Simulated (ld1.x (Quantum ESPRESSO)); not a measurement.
**Run report: Hf, pseudopotential generation**

System: hafnium (Hf, Z = 72), core [Kr] 4d10 4f14, reference valence 5s2 5p6 5d2 6s2 6p0, valence charge 12.
Method: ultrasoft potential, LDA (PZ), scalar-relativistic, made with ld1.x (Quantum ESPRESSO) 7.5.

### Input file
```
 &input
   title='Hf', zed=72., rel=1, dft='PZ', iswitch=3,
   config='[Xe] 4f14 5d2 6s2 6p0',
   nld=3, rlderiv=3.60, eminld=-7.0, emaxld=5.0, deld=0.02
 /
 &inputp
   pseudotype=3, tm=.true., lloc=-1, rcloc=1.70,
   nlcc=.false.,
   file_pseudopw='Hf.UPF', file_wfcaegen='ae.wfc', file_wfcncgen='nc.wfc', file_beta='beta', file_chi='chi', file_wfcusgen='us.wfc'
 /
6
5S  1  0   2.00   0.00  1.75  1.90  0.0
6S  2  0   2.00   0.00  1.75  1.90  0.0
5P  2  1   6.00   0.00  2.40  2.70  0.0
6P  3  1   0.00   0.00  2.40  2.70  0.0
5D  3  2   2.00   0.00  2.75  3.30  0.0
5D  3  2   0.00   1.65  2.75  3.30  0.0
 &test
   configts(1)='5s2 5p6 5d2 6s2 6p0'
 /
```

Launched with:
```bash
ld1.x < Hf.in > Hf.out
```

### Log
```
     Program LD1 v.7.5
     --------------------------- All-electron run ----------------------------

     Hf
     scalar relativistic calculation

     atomic number is 72.00
     dft =PZ   lsd =0 sic =0 latt =0  beta=0.20 tr2=1.0E-14
     Exchange-correlation= PZ
                           (   1   1   0   0   0   0   0)
     mesh =1271 r(mesh) =  99.31870 a.u. xmin = -7.00 dx = 0.01250
     1 Ry =  13.60569312 eV, c = 137.03599908

     n l     nl                  e(Ry)          e(Ha)          e(eV)
     1 0     1S 1( 2.00)     -4794.4780     -2397.2390    -65232.1967
     2 0     2S 1( 2.00)      -820.0308      -410.0154    -11157.0871
     2 1     2P 1( 6.00)      -720.3082      -360.1541     -9800.2927
     3 0     3S 1( 2.00)      -186.8054       -93.4027     -2541.6176
     3 1     3P 1( 6.00)      -157.0189       -78.5095     -2136.3510
     4 0     4S 1( 2.00)       -37.5853       -18.7926      -511.3736
     4 1     4P 1( 6.00)       -27.8086       -13.9043      -378.3558
     3 2     3D 1(10.00)      -121.7044       -60.8522     -1655.8734
     5 0     5S 1( 2.00)        -4.9368        -2.4684       -67.1680
     5 1     5P 1( 6.00)        -2.6246        -1.3123       -35.7094
     4 2     4D 1(10.00)       -15.1749        -7.5875      -206.4657
     4 3     4F 1(14.00)        -1.2519        -0.6259       -17.0323
     5 2     5D 1( 2.00)        -0.2111        -0.1056        -2.8727
     6 0     6S 1( 2.00)        -0.3872        -0.1936        -5.2686
     6 1     6P 1( 0.00)        -0.1080        -0.0540        -1.4690

     final scf error:  4.8E-16 reached in  24 iterations

     Etot =  -30138.409397 Ry,  -15069.204699 Ha, -410053.949474 eV

     Ekin =   33018.532914 Ry,   16509.266457 Ha,  449240.026205 eV
     Encl =  -74371.902231 Ry,  -37185.951116 Ha,-1011881.278731 eV
     Eh   =   11812.103472 Ry,    5906.051736 Ha,  160711.854978 eV
     Exc  =    -597.143553 Ry,    -298.571776 Ha,   -8124.551926 eV

     normalization and overlap integrals

     s(1S/1S) =  1.000000  <r> =   0.0190  <r2> =    0.0005  r(max) =   0.0120
     s(2S/2S) =  1.000000  <r> =   0.0804  <r2> =    0.0076  r(max) =   0.0679
     s(2P/2P) =  1.000000  <r> =   0.0717  <r2> =    0.0063  r(max) =   0.0556
     s(3S/3S) =  1.000000  <r> =   0.2088  <r2> =    0.0499  r(max) =   0.1917
     s(3P/3P) =  1.000000  <r> =   0.2087  <r2> =    0.0505  r(max) =   0.1893
     s(4S/4S) =  1.000000  <r> =   0.4685  <r2> =    0.2479  r(max) =   0.4375
     s(4P/4P) =  1.000000  <r> =   0.4979  <r2> =    0.2822  r(max) =   0.4599
     s(3D/3D) =  1.000000  <r> =   0.1890  <r2> =    0.0419  r(max) =   0.1550
     s(5S/5S) =  1.000000  <r> =   1.1343  <r2> =    1.4489  r(max) =   1.0109
     s(5P/5P) =  1.000000  <r> =   1.3431  <r2> =    2.0542  r(max) =   1.1599
     s(4D/4D) =  1.000000  <r> =   0.5354  <r2> =    0.3327  r(max) =   0.4716
     s(4F/4F) =  1.000000  <r> =   0.6772  <r2> =    0.5954  r(max) =   0.4542
     s(5D/5D) =  1.000000  <r> =   2.4926  <r2> =    7.7805  r(max) =   1.7089
     s(6S/6S) =  1.000000  <r> =   3.4238  <r2> =   13.3774  r(max) =   2.8888
     s(6P/6P) =  1.000000  <r> =   5.0253  <r2> =   29.3667  r(max) =   4.0484

     ------------------------ End of All-electron run ------------------------

     --------------------- Generating US pseudopotential ---------------------

      Generating local potential from pseudized AE potential:
      Matching radius rcloc =   1.7000

      Local pseudo, rcloc= 1.688 Estimated cut-off energy=     8.77 Ry

      Wfc   5S  rcut= 1.730  Using Troullier-Martins method
      Wfc-us  5S rcutus= 1.912  Estimated cut-off energy=    15.26 Ry

      Wfc   6S  rcut= 1.730  Using Troullier-Martins method
      Wfc-us  6S rcutus= 1.912  Estimated cut-off energy=    30.96 Ry

      Wfc   5P  rcut= 2.395  Using Troullier-Martins method
      Wfc-us  5P rcutus= 2.714  Estimated cut-off energy=    12.07 Ry

      Wfc   6P  rcut= 2.395  Using Troullier-Martins method
      Wfc-us  6P rcutus= 2.714  Estimated cut-off energy=    22.66 Ry

      Wfc   5D  rcut= 2.782  Using Troullier-Martins method
      Wfc-us  5D rcutus= 3.315  Estimated cut-off energy=    10.60 Ry

      Wfc   5D  rcut= 2.782  Using Troullier-Martins method
      Wfc-us  5D rcutus= 3.315  Estimated cut-off energy=    10.09 Ry

     ------------------- End of pseudopotential generation -------------------

     --------------------------- All-electron run ----------------------------

     Hf
     scalar relativistic calculation

     atomic number is 72.00
     dft =PZ   lsd =0 sic =0 latt =0  beta=0.20 tr2=1.0E-14
     Exchange-correlation= PZ
                           (   1   1   0   0   0   0   0)
     mesh =1271 r(mesh) =  99.31870 a.u. xmin = -7.00 dx = 0.01250
     1 Ry =  13.60569312 eV, c = 137.03599908

     n l     nl                  e(Ry)          e(Ha)          e(eV)
     1 0     1S 1( 2.00)     -4794.4780     -2397.2390    -65232.1967
     2 0     2S 1( 2.00)      -820.0308      -410.0154    -11157.0871
     2 1     2P 1( 6.00)      -720.3082      -360.1541     -9800.2927
     3 0     3S 1( 2.00)      -186.8054       -93.4027     -2541.6176
     3 1     3P 1( 6.00)      -157.0189       -78.5095     -2136.3510
     4 0     4S 1( 2.00)       -37.5853       -18.7926      -511.3736
     4 1     4P 1( 6.00)       -27.8086       -13.9043      -378.3558
     3 2     3D 1(10.00)      -121.7044       -60.8522     -1655.8734
     5 0     5S 1( 2.00)        -4.9368        -2.4684       -67.1680
     5 1     5P 1( 6.00)        -2.6246        -1.3123       -35.7094
     4 2     4D 1(10.00)       -15.1749        -7.5875      -206.4657
     4 3     4F 1(14.00)        -1.2519        -0.6259       -17.0323
     5 2     5D 1( 2.00)        -0.2111        -0.1056        -2.8727
     6 0     6S 1( 2.00)        -0.3872        -0.1936        -5.2686
     6 1     6P 1( 0.00)        -0.1080        -0.0540        -1.4690

     final scf error:  4.8E-16 reached in  24 iterations

     Etot =  -30138.409397 Ry,  -15069.204699 Ha, -410053.949474 eV

     Ekin =   33018.532914 Ry,   16509.266457 Ha,  449240.026205 eV
     Encl =  -74371.902231 Ry,  -37185.951116 Ha,-1011881.278731 eV
     Eh   =   11812.103472 Ry,    5906.051736 Ha,  160711.854978 eV
     Exc  =    -597.143553 Ry,    -298.571776 Ha,   -8124.551926 eV

     normalization and overlap integrals

     s(1S/1S) =  1.000000  <r> =   0.0190  <r2> =    0.0005  r(max) =   0.0120
     s(2S/2S) =  1.000000  <r> =   0.0804  <r2> =    0.0076  r(max) =   0.0679
     s(2P/2P) =  1.000000  <r> =   0.0717  <r2> =    0.0063  r(max) =   0.0556
     s(3S/3S) =  1.000000  <r> =   0.2088  <r2> =    0.0499  r(max) =   0.1917
     s(3P/3P) =  1.000000  <r> =   0.2087  <r2> =    0.0505  r(max) =   0.1893
     s(4S/4S) =  1.000000  <r> =   0.4685  <r2> =    0.2479  r(max) =   0.4375
     s(4P/4P) =  1.000000  <r> =   0.4979  <r2> =    0.2822  r(max) =   0.4599
     s(3D/3D) =  1.000000  <r> =   0.1890  <r2> =    0.0419  r(max) =   0.1550
     s(5S/5S) =  1.000000  <r> =   1.1343  <r2> =    1.4489  r(max) =   1.0109
     s(5P/5P) =  1.000000  <r> =   1.3431  <r2> =    2.0542  r(max) =   1.1599
     s(4D/4D) =  1.000000  <r> =   0.5354  <r2> =    0.3327  r(max) =   0.4716
     s(4F/4F) =  1.000000  <r> =   0.6772  <r2> =    0.5954  r(max) =   0.4542
     s(5D/5D) =  1.000000  <r> =   2.4926  <r2> =    7.7805  r(max) =   1.7089
     s(6S/6S) =  1.000000  <r> =   3.4238  <r2> =   13.3774  r(max) =   2.8888
     s(6P/6P) =  1.000000  <r> =   5.0253  <r2> =   29.3667  r(max) =   4.0484

     ------------------------ End of All-electron run ------------------------

     Computing logarithmic derivative in   3.59521

       Warning: n=2, l=0 expected 1 nodes, found 0
       Setting wfc to zero for this iteration
       (This warning will only be printed once per wavefunction)

       Zero norm: self consistency problem; state:  4 (l=  0, j=0.0)

       Warning: n=1, l=0 expected 0 nodes, found 1
       Setting wfc to zero for this iteration
       (This warning will only be printed once per wavefunction)

       Warning: n=2, l=1 expected 0 nodes, found 1
       Setting wfc to zero for this iteration
       (This warning will only be printed once per wavefunction)

       Zero norm: self consistency problem; state:  2 (l=  1, j=0.0)

       Warning: n=3, l=2 expected 0 nodes, found 1
       Setting wfc to zero for this iteration
       (This warning will only be printed once per wavefunction)

       Zero norm: self consistency problem; state:  3 (l=  2, j=0.0)
       Zero norm: self consistency problem; state:  4 (l=  0, j=0.0)
       Zero norm: self consistency problem; state:  2 (l=  1, j=0.0)
       Zero norm: self consistency problem; state:  4 (l=  0, j=0.0)
       Zero norm: self consistency problem; state:  2 (l=  1, j=0.0)
       Zero norm: self consistency problem; state:  4 (l=  0, j=0.0)
       Zero norm: self consistency problem; state:  2 (l=  1, j=0.0)
       Zero norm: self consistency problem; state:  3 (l=  2, j=0.0)

 %%%%%%%%%%%%%%%%%%%%%%%%%%%%%%%%%%%%%%%%%%%%%%%%%%%%%%%%%%%%%%%%%%%%%%%%%%%%%%
     Error in routine chargeps (1):
     negative rho
 %%%%%%%%%%%%%%%%%%%%%%%%%%%%%%%%%%%%%%%%%%%%%%%%%%%%%%%%%%%%%%%%%%%%%%%%%%%%%%

     stopping ...
```

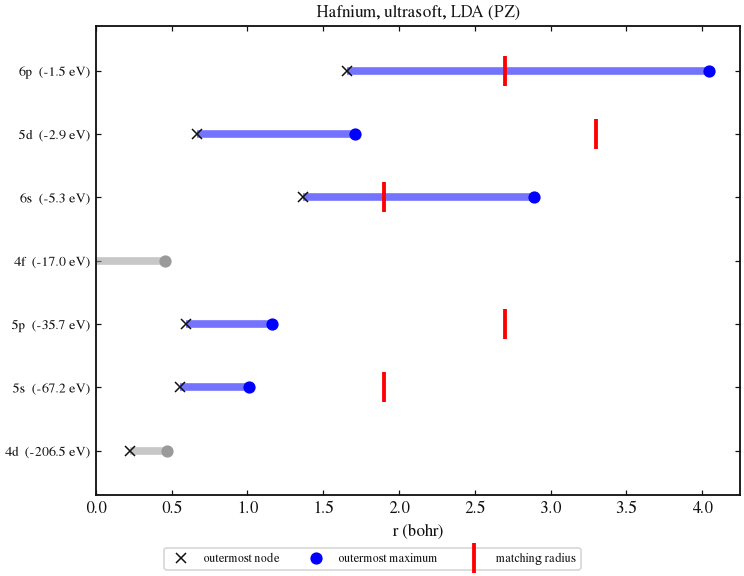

Fig. 1: Outer shells of the all-electron reference atom: each bar runs from the outermost node (or the nucleus) to the outermost maximum of u(r); the tick is the radius chosen for the pseudo-wave. Shells without a tick have no pseudo-wave of their own. Levels, nodes and maxima are from ld1.x, scalar-relativistic.

- Radii against the shells: 5s: 1.90 bohr, outside the maximum; 5p: 2.70 bohr, outside the maximum; 6s: 1.90 bohr, between node and maximum; 5d: 3.30 bohr, outside the maximum; 6p: 2.70 bohr, between node and maximum.

### What the run reported

- outcome: ended with an error
- hardware: 1 CPU thread, shared host
- wall time: 0.54 s

### What went wrong

The generator stopped with the message “chargeps: negative rho”. In words: the spherical valence density built from the smooth waves and the augmentation charge turned negative at some radius.
